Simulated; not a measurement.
**Computed against measured: atomisation enthalpy at 298 K**

10 molecules; the atomisation enthalpy at 298 K in kJ/mol, computed less measured. Shapes, held fixed at every level: PBE0-D4/def2-TZVP. Flexible molecules stand in one conformer, not always the lowest. Thermal terms are harmonic and unscaled (B3LYP/6-31G*, PBE/def2-SVP, PBE0-D4/def2-TZVP); the spin-orbit lowering of the free atoms is taken from their spectra. Programs: an electronic-structure code. Measured values: Active Thermochemical Tables, CRC Handbook of Chemistry and Physics, NIST-JANAF tables.

Levels: A = HF/def2-SVP; B = r2SCAN/def2-SVP; C = B3LYP-D4/def2-TZVPP.

```tsv
molecule	from tabulated heats	A	B	C
SiH2Br2 (dibromosilane)	1300	-357	-8	-17
C2H3I (vinyl iodide)	2064	-595	-1	-8
C2H5I (iodoethane)	2638	-691	+1	-7
C3H5Cl (2-chloropropene)	3383	-879	+20	-7
C4H6 (cyclobutene)	4019	-1018	+31	-10
C3H7Br (1-bromopropane)	3875	-971	+18	-10
C3H7I (1-iodopropane)	3813	-967	+18	-1
C4H6S (2,3-dihydrothiophene)	4362	-1171	+40	-2
C3H8S (1-propanethiol)	4239	-1074	+21	+6
C3H9N (propylamine)	4655	-1246	+1	+10
```

Sum up the errors.


```csv
level,kind,mean error,mean absolute error,worst case
HF/def2-SVP,Hartree–Fock,-896.9,896.9,C3H9N
r2SCAN/def2-SVP,meta-GGA,+14.1,15.9,C4H6S
B3LYP-D4/def2-TZVPP,global hybrid,-4.6,7.8,SiH2Br2
```

On this set B3LYP-D4/def2-TZVPP has the smallest mean absolute error and HF/def2-SVP the largest. HF/def2-SVP is too low in 10 of 10; r2SCAN/def2-SVP is too high in 8 of 10; B3LYP-D4/def2-TZVPP is too low in 8 of 10. The heats of C3H5Cl, C3H7Br, C3H7I come from older tables and can be uncertain by 10 kJ/mol or more. The molecules' own spin-orbit binding is left out, so errors for heavy halides read too negative. The tabulated value of SiH2Br2 is in doubt (older tables, estimates, or at odds with other calculations) and kept here. Over the 9 molecules whose values aren't doubted the mean absolute errors are A 956.9; B 16.8; C 6.8. For HF/def2-SVP the error grows with the size of the molecule. Hartree–Fock lacks correlation and underbinds. For atoms past krypton def2 sets carry core potentials with scalar relativity. Relativity is left out for Br. The set is small.

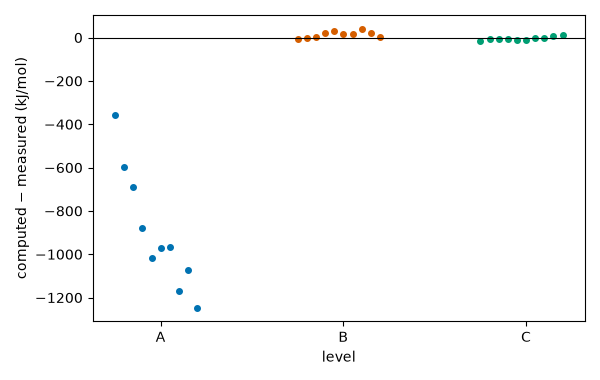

Errors of each level, one point a molecule.

Run times: 123 timed runs behind this took 0.04 s to 3.4 min of wall time each (median 3.1 s), on 1 to 4 threads of various AMD EPYC, Arm Neoverse and Intel Xeon processors (where recorded). Of these: B3LYP-D4/def2-TZVPP single point (10 runs, 5 to 13 atoms), 1.5 to 5 s each on 2 to 4 threads; PBE0-D4/def2-TZVP vibrational analysis (6 runs, 5 to 11 atoms), 32 s to 2.5 min each on 2 to 4 threads. Launch command of the longest: `dft run input.yaml --threads 1 --pin off --max-ram 3480MiB --events-out events.jsonl --progress --plain --runs-dir runs`. This isn't a like-for-like benchmark. Some hosts were shared with other jobs. The program was a development build.
